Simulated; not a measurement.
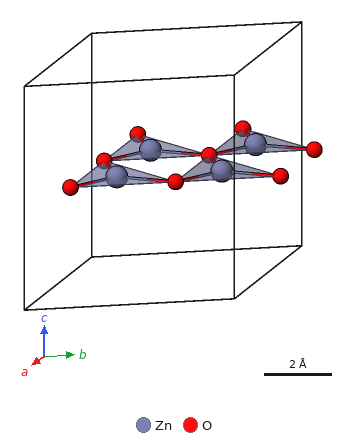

*The structure as given in the input (polyhedral view of the 2 × 2 repeat of the cell, with the vacuum cut short, seen slightly off an axis; polyhedra are completed across the faces of the cell).*

Run report: ZnO, single-point calculation

- system: ZnO (slab, 2 atoms in the cell)
- method: DFT, PBEsol, plane waves, PAW, no spin polarisation

The geometry comes from this level: r2SCAN. It belongs to a series of runs on one base structure; here: drawn settings.

Input file:
```yaml
crystal:
  lattice:
    - [3.2406025381, 0.0, 0.0]
    - [-1.620301269, 2.8064441216, 0.0]
    - [0.0, 0.0, 24.6]
  atoms:
    - { symbol: Zn, position: [0.3333333333, 0.6666666667, 0.3333333333] }
    - { symbol: O, position: [0.6666666667, 0.3333333333, 0.3333333333] }
  periodic: [true, true, false]
kpoints:
  mp_grid: { grid: [6, 6, 1] }
hamiltonian:
  xc: pbesol
scf:
  occupations: { method: fixed }
output:
  optics:
    e_range: [0.5, 6]
    de: 0.05
    sigma: 0.4
    scissors: 1.0
    scheme: fermi_dirac
    bands: { spectra_wanted_up_to: 6 }
  write_density: true
  write_potential: true
  elf: true
  volumetric_format: npy
```

Launched with:
```bash
dft run input.yaml --threads 4 --pin off --max-ram 5529MiB --backend cpu --events-out ev --progress --plain --runs-dir out
```

What the program printed:
```
Engine: dft, aarch64-unknown-linux-gnu
Pseudopotentials: kind: paw
Pseudopotential: Zn, paw, valence charge 12, recommended cutoff 420 eV (normal), Zn.paw
Pseudopotential: O, paw, valence charge 6, recommended cutoff 420 eV (normal), O.paw
Functional definition: PBEsol
  exchange = pbesol_x
  correlation = pbesol_c
Crystal: 2 atoms, lattice volume = 223.726 Å³
Basis set: ecut = 420 eV, 4463 PW (Γ)
Bands: 13, of which v1, the nominal top of the filled ones, is band 9 counted from 1 (8 counted from 0)
Symmetry: 12 space group operations
Space group: P-6m2 (ITA 187), of the structure as read, at distance tolerance 6.1e-5 Å
k-points: 7 of 36 (time reversal used)
Non-local potential: Zn, projectors of the file, l = 0: 2, l = 1: 2, l = 2: 3, l = 3: 1
Non-local potential: O, projectors of the file, l = 0: 2, l = 1: 2, l = 2: 1
PAW form: soft (Blöchl's): semilocal exchange-correlation on the pseudo side does not see the compensation charge
PAW frozen core: Zn, regenerated for the run's functional, and the local potential with it (the file was generated under x = pbe(κ = 0.804, μ = 0.2195149727645171), c = pbe(β = 0.06672455060314922))
PAW frozen core: O, regenerated for the run's functional, and the local potential with it (the file was generated under x = pbe(κ = 0.804, μ = 0.2195149727645171), c = pbe(β = 0.06672455060314922))
PAW one-centre angular grid: Zn, 590 points (default); XC on 64 Gauss nodes
PAW one-centre angular grid: O, 110 points (default); XC on 64 Gauss nodes
Initial density: superposition of atomic densities (neutral atoms: chi_scale 0, normalization atom), corrected by the library's trained network
Initial wavefunctions: pseudopotential atomic-orbital guess
Functional: x = pbesol(κ = 0.804, μ = 0.12345679012345678), c = pbesol(β = 0.046)
SCF iter   1: F=—  HF=-3841.550261 eV  |F-HF|=—  |Δ(HF+E_count)|=         —  Δρ=4.53e-3  dr2=3.81e-2  ethr=1.77e-3  ⟨swp⟩=5.7  Hψ=522  notcnv=0  defer=13
preconditioner: auto → none  [insulator: Δε(μ)=1.562 eV  Ē_g=11.915 eV  n_scr=14 (ndim 8)  ℏωp=10.5 eV  f_vac=0.840  ε∞_Penn≈1.8]
SCF iter   2: F=—  HF=-3841.547638 eV  |F-HF|=—  |Δ(HF+E_count)|=   2.62e-3  Δρ=3.38e-3  dr2=2.20e-2  ethr=2.11e-4  ⟨swp⟩=2.9  Hψ=231  notcnv=0  defer=14
SCF iter   3: F=—  HF=-3841.542285 eV  |F-HF|=—  |Δ(HF+E_count)|=   5.35e-3  Δρ=5.29e-4  dr2=3.62e-4  ethr=1.22e-4  ⟨swp⟩=2.7  Hψ=173  notcnv=0  defer=14
SCF iter   4: F=—  HF=-3841.542826 eV  |F-HF|=—  |Δ(HF+E_count)|=   5.41e-4  Δρ=2.93e-4  dr2=1.31e-4  ethr=2.01e-6  ⟨swp⟩=3.3  Hψ=215  notcnv=0  defer=14
SCF iter   5: F=—  HF=-3841.542834 eV  |F-HF|=—  |Δ(HF+E_count)|=   7.54e-6  Δρ=1.16e-4  dr2=2.32e-5  ethr=7.25e-7  ⟨swp⟩=2.3  Hψ=163  notcnv=0  defer=14
SCF iter   6: F=—  HF=-3841.542835 eV  |F-HF|=—  |Δ(HF+E_count)|=   1.23e-6  Δρ=1.92e-5  dr2=7.77e-7  ethr=1.29e-7  ⟨swp⟩=2.1  Hψ=178  notcnv=0  defer=14
SCF iter   7: F=—  HF=-3841.542816 eV  |F-HF|=—  |Δ(HF+E_count)|=   1.89e-5  Δρ=3.82e-6  dr2=2.55e-8  ethr=4.32e-9  ⟨swp⟩=2.9  Hψ=177  notcnv=0  defer=14
SCF iter   8: F=—  HF=-3841.542816 eV  |F-HF|=—  |Δ(HF+E_count)|=   2.80e-8  Δρ=7.32e-7  dr2=8.94e-10  ethr=1.42e-10  ⟨swp⟩=2.1  Hψ=144  notcnv=0  defer=14
SCF iter   9: F=-3841.542816 eV  HF=-3841.542816 eV  |F-HF|=7.28e-12  |Δ(HF+E_count)|=  1.47e-10  Δρ=6.54e-8  dr2=6.82e-12  ethr=1.00e-12  ⟨swp⟩=10.1  Hψ=626  notcnv=0
SCF 1 converged in 9 iterations: F = -3841.542816 eV  dr2 = 6.82e-12
  greatest PAW one-centre occupation: 0.988 electrons in one spin orbital (limit 2), on the Zn atom at site 0 (counted from 0), in its partial waves of l = 2
NSCF: frozen V_eff on 7 k-points
Optics k sum: 0 of 7 k-points
Optics k sum: 1 of 7 k-points
Optics k sum: 2 of 7 k-points
Optics k sum: 3 of 7 k-points
Optics k sum: 4 of 7 k-points
Optics k sum: 5 of 7 k-points
Optics k sum: 6 of 7 k-points
Optics k sum: 7 of 7 k-points
Optics k sum: 0 of 7 k-points
Optics k sum: 1 of 7 k-points
Optics k sum: 2 of 7 k-points
Optics k sum: 3 of 7 k-points
Optics k sum: 4 of 7 k-points
Optics k sum: 5 of 7 k-points
Optics k sum: 6 of 7 k-points
Optics k sum: 7 of 7 k-points
NSCF: frozen V_eff on 1 k-points
NSCF: frozen V_eff on 1 k-points
NSCF: frozen V_eff on 1 k-points
WARN: The output density's exchange-correlation potential varies sharply where the density is thin. Do not read a vacuum level from v_tot or v_xc, or from such a field of the output density. On a cell that repeats whose density bears no net charge and no dipole along the vacuum's axis use v_es (v_loc + v_h of the components); under efield.dipole_correction with no amplitude use v_es + v_field, which holds any external_charges[].barrier, or the levels of the report's work_function block, which leave it out; under a non-zero efield.amplitude the vacuum is tilted and has no level; on a cell that repeats and bears such a dipole with no correction it is tilted too, and efield.dipole_correction with no amplitude gives each side of its ramp a level where efield: is served; in a cell that repeats whose density bears a net charge (total_charge, or a fill off its count) it is curved and has none; of a slab under crystal.periodic whose density bears no net charge use v_es, which has a level on each side, short of where the two are joined; of another it falls or rises all the way out and has none; of a slab beside external_charges read slab_vacuum_level instead, which it has where they leave it neutral. The grid or the basis barely resolves most such structure, and the values can differ between equally converged runs; as a rule a tighter scf.convergence.dr2_threshold does not remove it. Where the density itself ripples (under the LDA too) a higher basis.ecutwfc lessens it. The files hold the spikes' plane waves up to the density's cutoff. Files: v_tot_of_output_density and the like, and their columns of v_z.tsv (output.write_potential); v_xc_of_output_density and the like, and their columns of v_comp_z.tsv (output.write_potential_components). Measured: with its Gaussian average of σ = 0.25 Å subtracted twice, the exchange-correlation potential is over 0.1 eV at 1338 of the grid points where the equally averaged density (valence and model cores) is under 1e-3 e/Å³, and 1.10 eV at the most among them, at an averaged density of 7.4e-4 e/Å³. The input density's (outcome.potential() and, of a run that writes arrays, v_tot and v_xc) is over 0.1 eV, so measured, at 1326 points of its own thin density, 1.10 eV at the most. See output.write_potential in the manual, Limitations
WARN: output.optics: on 111 of the rows wanted, those up to 6.000 eV, the energy-loss function is not bounded in the bands left out, and is left empty along some axis. In full: what the bands over the 19 summed would add to eps1, eps2 and the energy-loss function is held between a lower and an upper bound (11 Lanczos steps). eps1, eps2 and their loss function (loss_summed_bands) are given on every row as the summed bands alone make them. Along an axis, on a row where the two bounds hold the loss function to about 1 % of the greater of itself and 0.5 % of |1/eps|, its cell (loss_completed) is given, with the completed eps1 and eps2 that it is formed of (a cell that is left empty reads nan in the table and null in the record). The two bounds hold it so along every axis on no row up to 6.000 eV; on the 111 rows there, the lowest at 0.500 eV, those cells are left empty along some axis; the steps ended with no row wanted left that a further step could bound, as where the summed bands' own error is too great, or, of a sum inside the cells of its k-points, where these part, or are assumed to part, too far in what the bands left out add (a denser output.optics.nscf_kmesh narrows that). The run works to bound the rows up to 6.000 eV and no higher ones: a peak of the loss function over that energy may be left empty with no warning. To have the run work for it, set output.optics.bands.spectra_wanted_up_to to a higher energy. perfect_screening_sum, loss_f_sum_n_eff and, beside carriers, perfect_screening_limit are those of loss_summed_bands: over the bounded function the two sums would run over rows that are not all bounded, and lack what the bands left out lay past the top of the energy grid. Bounded is said of the bands left out alone, which are those that the basis at basis.ecutwfc holds: it says nothing of that cutoff, of the k-point mesh, of what the sum inside its cells errs by (eps2_relative_error), of the factors of all_electron_strengths, nor of how far the SCF is converged. The bands left out are taken at the k-points, and what their mean over the points' cells stands off that by is in neither bound: the run's estimate of it, which the test of a row counts in, is 0.15 % of |eps| at the most among the values given; where the mean stood off by over 0.5 % the points' spread read 0.1 to 3 times that
SCF converged after 9 iterations
Free energy (F): -3841.542816 eV
Harris-Foulkes:  -3841.542816 eV  (|F-HF|=7.28e-12)
Internal energy: -3841.542816 eV  (E = F + TS)
E sigma→0 (E₀):  -3841.542816 eV
Fermi energy:    -5.165395 eV
--- Per-component energies (eV) ---
  E_band       = -193.383452
  E_kinetic    = 304.303123
  E_local      = -20203.779199  (includes V_loc(G=0)·N_el)
  E_nonlocal   = 667.538574
  E_hartree    = 9808.986742
  E_xc         = -206.878485
  E_vxc        = -143.786083  (∫ρ·V_xc dr)
  E_paw        = -1945.633335  (= ΣΔE_a)
  E_vpaw       = -435.635595  (= ΣTr[D̂ρ^β])
  E_aug_tail   = 0.002114  (compensation charges beyond the density's cutoff)
  E_ewald      = 7733.085007
  E_core_change = 0.832643  (= ΣΔE_core)
  E_smearing   = -0.000000  (= −TS)
  E_closure    = 0.000000  (closes the sum)
  Σ components = -3841.542816   (vs F -3841.542816, Δ=0.00e0)
--- Band table (eV; the first three rows and the last of 7) ---
  k-point 0: bands = ["-22.8501", "-11.5534", "-11.5534", "-10.0420", "-10.0078", "-10.0078", "-7.9452", "-5.1654", "-5.1654", "-3.5068", "-0.6707 (-0.6714°)", "0.0212", "0.4427"]
  k-point 1: bands = ["-22.7203", "-11.6037", "-11.3610", "-10.2141", "-10.0191", "-10.0066", "-7.4809", "-6.3683", "-5.6383", "-2.3246", "-0.3331 (-0.3333°)", "0.5861", "0.9232"]
  k-point 2: bands = ["-22.4507", "-11.5454", "-10.8876", "-10.4940", "-10.0415", "-9.9316", "-8.0831", "-6.6268", "-6.6128", "-0.4796", "0.4630 (0.4630°)", "2.1880", "2.3803"]
  k-point 6: bands = ["-22.2456", "-11.0942", "-10.5696", "-10.2305", "-10.1476", "-9.3290", "-9.1805", "-8.9530", "-6.0003", "1.6524", "2.2587", "3.7924", "4.4881"]
  ° read free of the cell's end (the report's vacuum.weakly_bound_levels)
```

File optics_head.txt:
```
# E[eV]	eps2_xx	eps2_yy	eps2_zz	eps2_xy	eps2_xz	eps2_yz	eps1_xx	eps1_yy	eps1_zz	eps1_xy	eps1_xz	eps1_yz	loss_summed_bands_xx	loss_summed_bands_yy	loss_summed_bands_zz	eps1_completed_xx	eps1_completed_yy	eps1_completed_zz	eps2_completed_xx	eps2_completed_yy	eps2_completed_zz	loss_completed_xx	loss_co
# format = dft-optics/6
# eps_inf(xx yy zz) = 1.384684 1.384684 1.153502
# eps_inf_bands = summed_not_bounded
# eps_inf_summed_bands(xx yy zz) = 1.384684 1.384684 1.153502
# eps_inf_completed(xx yy zz) = withheld withheld 1.223248
# k_sum = mesh_cells
# eps2_relative_error = 0.0036
# eps_inf_relative_error = 0.2700
# f_sum_n_eff(xx yy zz) = 3.330762 3.330762 2.474307 of n_electrons = 18.000000
# f_sum_n_eff_momentum_only(xx yy zz) = 3.386835 3.386835 2.417498
# loss_f_sum_n_eff(xx yy zz) = 3.751709 3.751709 2.723890
# perfect_screening_sum(xx yy zz) = 0.277814 0.277814 0.133075
# perfect_screening_sum_on_rows(xx yy zz) = 0.277814 0.277814 0.133075
# the maxima of the summed bands' own loss function (the loss_summed_bands columns) are measured between the rows too: peak_sampling_summed_bands says what part of their heights the rows count for, and missed_extrema_summed_bands lists those of which they count for under four fifths, the half width
# peak_sampling_summed_bands_xx(least_part_sampled least_sampled_at_ev n_extrema n_missed) = 9.999834e-1 3.594176036831936 1 0
# peak_sampling_summed_bands_yy(least_part_sampled least_sampled_at_ev n_extrema n_missed) = 9.999834e-1 3.594176036831952 1 0
# peak_sampling_summed_bands_zz(least_part_sampled least_sampled_at_ev n_extrema n_missed) = none
# peak_sampling_completed and missed_extrema_completed say the same of the loss function that is bounded in the bands left out (the loss_completed columns), of its maxima between two points that are bounded alone
# peak_sampling_completed_xx(least_part_sampled least_sampled_at_ev n_extrema n_missed) = none
# peak_sampling_completed_yy(least_part_sampled least_sampled_at_ev n_extrema n_missed) = none
# peak_sampling_completed_zz(least_part_sampled least_sampled_at_ev n_extrema n_missed) = none
# n_bands = 19
# n_bands_set_by = photon_energy
# the loss_summed_bands columns' heights are not shown to be converged in n_bands (drawn for output.optics.bands)
# valid_up_to_ev = 7.610087
# least_direct_gap_ev = 1.658566e0 at k(fractional) = 0.000000 0.000000 0.000000, k_point = 0, channel = 0, bands = 8 9 (counted from 0)
# evaluated_top_ev = 38.200000
# all_electron_strengths = true
# band_completion = completed
# the eps1, eps2 and loss_summed_bands columns, and eps_inf_summed_bands or eps1_interband_at_0, are the summed bands' own on every row. eps_inf is eps_inf_completed where that is given along all three axes. loss_summed_bands is the loss function of that eps1 and eps2 (beside carriers the total's).
# response = whole
# tolerance = 0.01
# method = lanczos_chains
# lanczos_steps = 11
# chains_run = together
# ended_by = wanted_rows_settled
# boundable_up_to_ev = 8.810081
# wanted_up_to_ev = 6.000000
# the run works to bound the rows up to wanted_up_to_ev and no higher ones, so that a peak of the completed columns over that energy may read nan with no warning: a higher spectra_wanted_up_to under output.optics.bands (a deck at auto types it in the place of auto) has the run work for it too
# change_inside_cells = 0.0015 (estimated)
# the bands left out are taken at the k-points, and what their mean over the points' cells stands off that by is in neither bound: this much, as a part of |eps| at the most among the values given, which the test of a row counts in (under method = linear_solves it holds an estimate of how far a sum a
# bound_at_0(xx yy zz) = limited_by_mesh_spread limited_by_mesh_spread bounded
# rows_by_bound_xx(bounded bounds_too_wide limited_by_band_error limited_by_mesh_spread above_boundable_range not_finite) = 0 0 0 111 0 0
# rows_by_bound_yy(bounded bounds_too_wide limited_by_band_error limited_by_mesh_spread above_boundable_range not_finite) = 0 0 0 111 0 0
# rows_by_bound_zz(bounded bounds_too_wide limited_by_band_error limited_by_mesh_spread above_boundable_range not_finite) = 111 0 0 0 0 0
# bounded_ranges_ev_xx = none
# bounded_ranges_ev_yy = none
# bounded_ranges_ev_zz = 0.500000-6.000000
```

Results in brief:

| quantity | value |
| --- | --- |
| outcome | converged |
| electrons treated | 18 |
| free energy | −3841.5428 eV |
| Fermi energy | −5.165 eV |
| gap on the k-point mesh | 1.66 eV |
| hardware | 4 threads of Arm Neoverse N1, 54 GiB of memory available, shared host |
| wall time | 7.5 s (CPU time 24 s) |
| peak memory | 0.46 GiB |

Settings chosen away from the usual ones: drawn settings. Notes on the run: the exchange-correlation potential is rough where the density is thin.
